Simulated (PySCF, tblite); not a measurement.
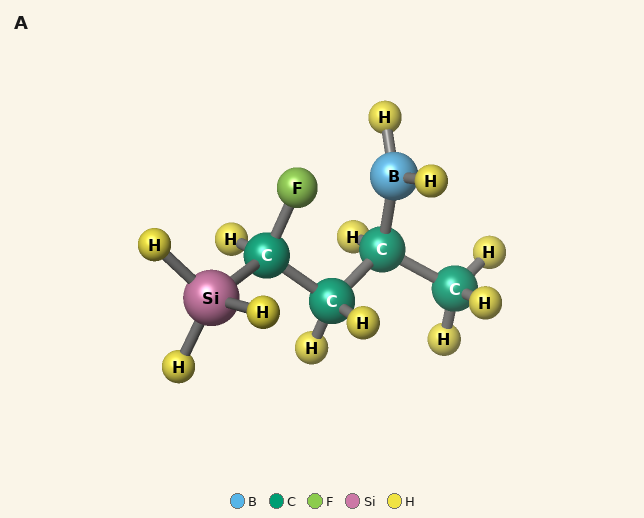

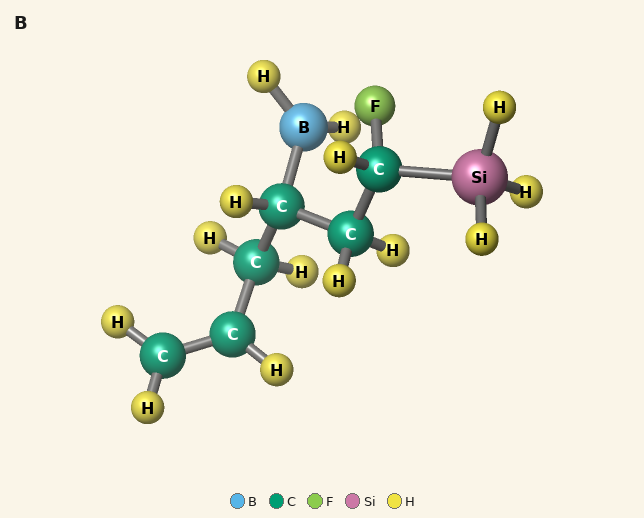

Two related species, optimised with GFN2-xTB; properties computed with PySCF 2.14.0. Both: charge 0, singlet.

Identify both.

Answer. A is C4H12BFSi (B[C@@H](C)C[C@H](F)[SiH3]), B is C6H14BFSi (B[C@@H](CC=C)C[C@H](F)[SiH3]).

Compare them. With PBE0/pcSseg-1: dipole moment (D), HOMO–LUMO gap (eV), HOMO energy (Kohn–Sham orbital) (eV), shielding of Si (ppm), Hirshfeld charge of Si (e), IAO charge of Si (e). With GFN2-xTB: mean Si–C length (Å), mean Si–H length (Å).

| quantity | A | B |
| --- | --- | --- |
| dipole moment (D) | 2.84 | 2.90 |
| HOMO–LUMO gap (eV) | 8.29 | 7.41 |
| HOMO energy (Kohn–Sham orbital) (eV) | −8.15 | −7.35 |
| shielding of Si (ppm) | 419.6 | 419.0 |
| Hirshfeld charge of Si (e) | 0.32 | 0.32 |
| IAO charge of Si (e) | 0.61 | 0.61 |
| mean Si–C length (Å) | 1.918 | 1.918 |
| mean Si–H length (Å) | 1.461 | 1.461 |

Each is one conformer, and GFN2-xTB frequency runs at these geometries show minima.

The geometry is semi-empirical. Around B, Si such bond lengths and angles can be off by a tenth of an ångström or more and by several degrees, and values that hang on the shape move with them.

Wall-clock times with 19 to 23 atoms in the input: PBE0/pcSseg-1 NMR shielding in PySCF (2 runs), 31 to 56 s each. They ran on one thread of Arm Neoverse V2. The times give a sense of scale. The hosts were shared with other jobs.
